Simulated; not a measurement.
# Geometry relaxation of CH$_{7}$BN (charge +1)

- system: CH$_{7}$BN, charge +1, SMILES B[NH2+]C
- method: RKS BHLYP/STO-3G

It belongs to a series of runs on one base structure; here: start relaxed.

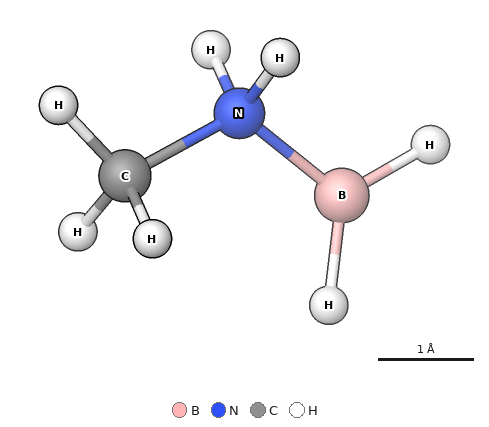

Figure 1. The starting structure (ball-and-stick view, seen at a tilt).

**What the run reported**

| quantity | value |
| --- | --- |
| outcome | refused by the program |
| hardware | 1 CPU thread, shared host |

**Diagnosis**

The program refused the input: “YAML parse error: error: line 18 column 7: hamiltonian.xc: unknown variant `bhlyp`, expected one of `lda`, `lda-pw`, `pw92`, `pbe`, `pbesol`, `rpbe`, `revpbe`, `blyp`, `pbe0`, `revpbe0`, `b3lyp`, `b3lyp5`, `hse06`, `wpbeh`, `hiss`, `lc_wpbe`, `cam_b3lyp`, `hf`, `r2scan`, `r2scanh`, `r2scan0`, `r2scan50` --> …”

**Input**
```yaml
crystal:
  periodic: [false, false, false]
  atoms:
    - { symbol: B, position_ang: [-1.13881, 0.13156, -0.86072] }
    - { symbol: "N", position_ang: [0.11779, 0.50706, -0.12845] }
    - { symbol: C, position_ang: [0.75546, -0.50854, 0.74787] }
    - { symbol: H, position_ang: [-1.57154, -0.93971, -0.72473] }
    - { symbol: H, position_ang: [-1.62615, 0.94291, -1.53815] }
    - { symbol: H, position_ang: [-0.08098, 1.34881, 0.4303] }
    - { symbol: H, position_ang: [0.80597, 0.81975, -0.82801] }
    - { symbol: H, position_ang: [1.648, -0.10175, 1.21968] }
    - { symbol: H, position_ang: [0.05735, -0.81931, 1.52161] }
    - { symbol: H, position_ang: [1.03292, -1.38078, 0.1606] }
total_charge: 1
basis:
  gaussian: { orbitals: STO-3G }
hamiltonian:
  xc: bhlyp
relax:
  f_tol: 0.02
  max_steps: 40
scf:
  lower_state_search: "off"
```

Launched with:
```bash
dft run input.yaml --threads 1 --pin off --max-ram 2048MiB --backend cpu --events-out ev --progress --plain --runs-dir out
```

**Log**
```
Error: YAML parse error: error: line 18 column 7: hamiltonian.xc: unknown variant `bhlyp`, expected one of `lda`, `lda-pw`, `pw92`, `pbe`, `pbesol`, `rpbe`, `revpbe`, `blyp`, `pbe0`, `revpbe0`, `b3lyp`, `b3lyp5`, `hse06`, `wpbeh`, `hiss`, `lc_wpbe`, `cam_b3lyp`, `hf`, `r2scan`, `r2scanh`, `r2scan0`, `r2scan50`
  --> <input>:18:7
   |
16 |   gaussian: { orbitals: STO-3G }
17 | hamiltonian:
18 |   xc: bhlyp
   |       ^ hamiltonian.xc: unknown variant `bhlyp`, expected one of `lda`, `lda-pw`, `pw92`, `pbe`, `pbesol`, `rpbe`, `revpbe`, `blyp`, `pbe0`, `revpbe0`, `b3lyp`, `b3lyp5`, `hse06`, `wpbeh`, `hiss`, `lc_wpbe`, `cam_b3lyp`, `hf`, `r2scan`, `r2scanh`, `r2scan0`, `r2scan50`
19 | relax:
20 |   f_tol: 0.02
   |
```

The BHLYP/STO-3G relaxation behind this (10 atoms in its input) lasted 0.01 s of wall time on one thread (processor not recorded). The program was a development build.
